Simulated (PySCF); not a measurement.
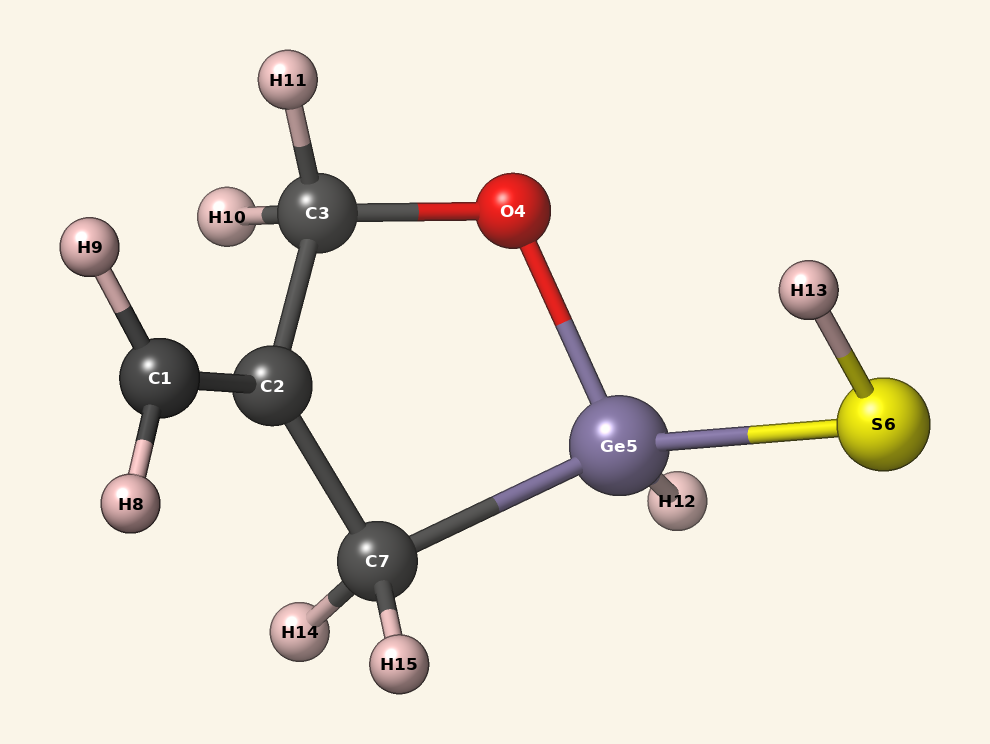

The geometry was computed by an optimisation with GFN2-xTB. No frequency run is at hand to confirm it as a minimum. Electric field gradients from the ground-state density, B3LYP/pcJ-1 (pcSseg-1 on Ge) (PySCF 2.14.0), non-relativistic apart from any core potentials.

Give the largest field-gradient component, the quadrupole coupling constant and the asymmetry for 17O at O4 (Q = −25.6 mb), 73Ge at Ge5 (Q = −196 mb), 33S at S6 (Q = −67.81 mb), 2H at H8 (Q = 2.86 mb), 2H at H9 (Q = 2.86 mb).

```
atom  V_zz (a.u.)  e²qQ/h (MHz)     η
  O4        1.721        −10.35  0.66
 Ge5       −1.291          59.5  0.69
  S6       −2.220          35.4  0.65
  H8        0.326         0.219  0.07
  H9        0.327         0.220  0.07
```

The geometry is semi-empirical. Around Ge such bond lengths and angles can be off by a tenth of an ångström or more and by several degrees, and values that hang on the shape move with them.

Timing: the PySCF run behind this (15 atoms in its input) took 2.8 min of wall time on one thread of Arm Neoverse N1, with a peak memory of 1.2 GiB. The host was shared with other jobs.
